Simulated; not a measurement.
# CH$_{5}$BO$_{2}$Si: what the fields show

Input file:

```
crystal:
  periodic: [false, false, false]
  atoms:
    - { symbol: O, position_ang: [0.2384, -2.6589, 0.1941] }
    - { symbol: C, position_ang: [0.2173, -1.3706, 0.3578] }
    - { symbol: O, position_ang: [0.7211, -0.8409, 1.5175] }
    - { symbol: B, position_ang: [-0.2671, -0.4063, -0.7484] }
    - { symbol: Si, position_ang: [-0.3109, 1.5049, -0.5314] }
    - { symbol: H, position_ang: [1.1209, -1.435, 2.252] }
    - { symbol: H, position_ang: [-0.7653, -0.869, -1.7341] }
    - { symbol: H, position_ang: [1.1152, 1.9793, -0.3526] }
    - { symbol: H, position_ang: [-0.8964, 2.1729, -1.6558] }
    - { symbol: H, position_ang: [-1.0899, 1.8724, 0.7039] }
basis:
  gaussian: { orbitals: "6-31G" }
hamiltonian:
  xc: pbe
  dispersion: d4
relax:
  f_tol: 0.02
  max_steps: 50
output:
  orbitals: {}
```

Command:

```sh
dft run input.yaml --threads 1 --pin off --max-ram 2048MiB --backend cpu --events-out ev --progress --plain --runs-dir out
```

The fields are those of the relaxed geometry.

Theory: RKS PBE-D4/6-31G.

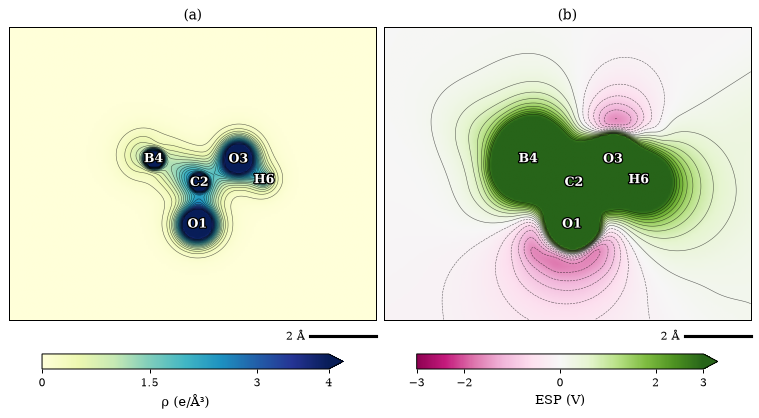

Figure 1. (a) electron density; (b) electrostatic potential on the plane of atoms O3, C2 and B4.

> Read the bonding off the picture.

The section cuts through O, C, B and H sites.
C–O (1.26 Å): ρ is about 2.7 e/Å³ halfway.
C–B (1.55 Å): ρ at the midpoint is about 1.4 e/Å³.
O–H (1.00 Å): the density is about 3.2 e/Å³ at the midpoint.
C–O (1.38 Å): the density is about 2 e/Å³ at the midpoint, with its minimum of 1.8 e/Å³ about 0.5 Å from C.
In this plane, outside the dense part of the molecule, the potential is most negative (−1.8 V) near O1.

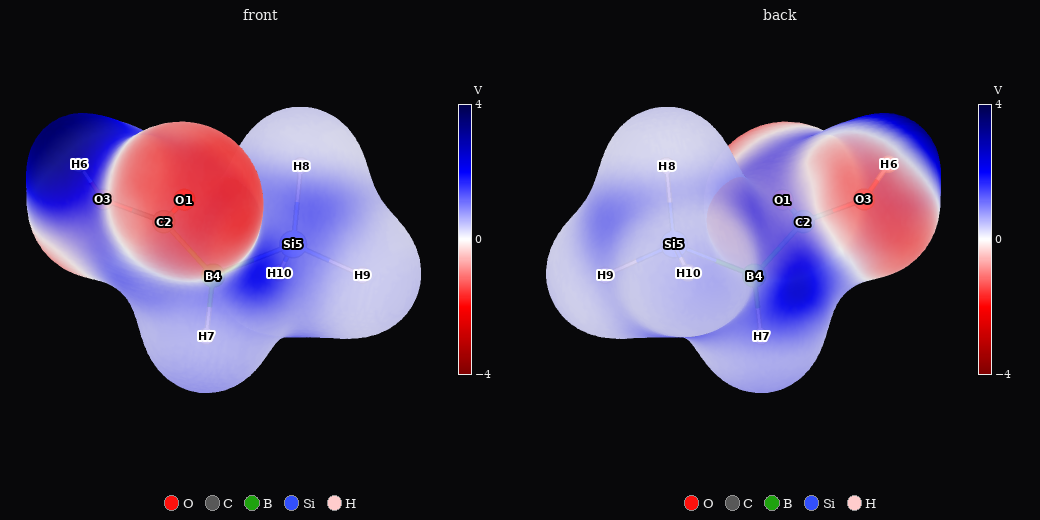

Figure 2. The molecular electrostatic potential painted on the density surface at 0.004 e/bohr³, seen from the front and from behind; the colour scale runs from red (negative) to blue (positive).

> Describe the electrostatic potential map.

The most negative region (about −1.6 V) lies over O1, the most positive (about +3.5 V) over H6. O1 is a likely acceptor of a hydrogen bond.

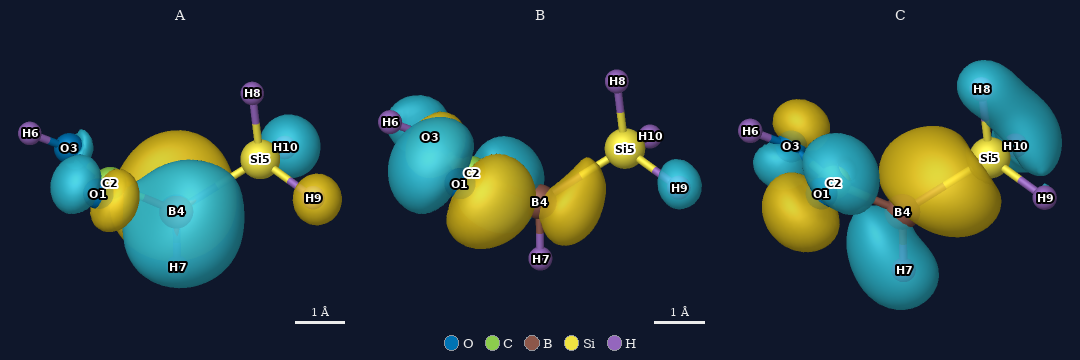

Figure 3. Three frontier orbitals at ±0.1 Å⁻³ᐟ² (yellow and cyan are the two phases), in no order.

> Order the three orbitals by energy and name them.

C is the HOMO−1 (−7.46 eV). Its weight (Hirshfeld) is mainly on O1 (about 30 %), Si5 (about 20 %), B4 (about 20 %) and H7 (about 10 %). B is the HOMO (−6.65 eV). It lies mainly on O1 (about 60 %), C2 (about 10 %), B4 (about 10 %) and O3 (about 10 %). A is the LUMO (−3.21 eV). Its weight (Hirshfeld) is mainly on B4 (about 60 %), O1 (about 10 %) and C2 (about 10 %).

> What is the HOMO–LUMO gap?

3.44 eV between the orbital energies.

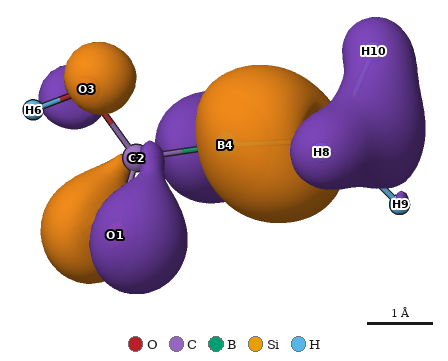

Figure 4. The HOMO−1 at ±0.1 Å⁻³ᐟ² (orange and purple are the two phases), seen from one side.

> Where does this orbital lie, and at what energy?

By Hirshfeld shares it lies mainly on O1 (about 30 %), Si5 (about 20 %), B4 (about 20 %) and H7 (about 10 %). Its energy is −7.46 eV.

The PBE-D4/6-31G relaxation behind this (10 atoms in its input) took 67 s of wall time on one thread of Arm Neoverse V2, with a peak memory of 0.15 GiB. The host was shared with other jobs. The program was a development build.
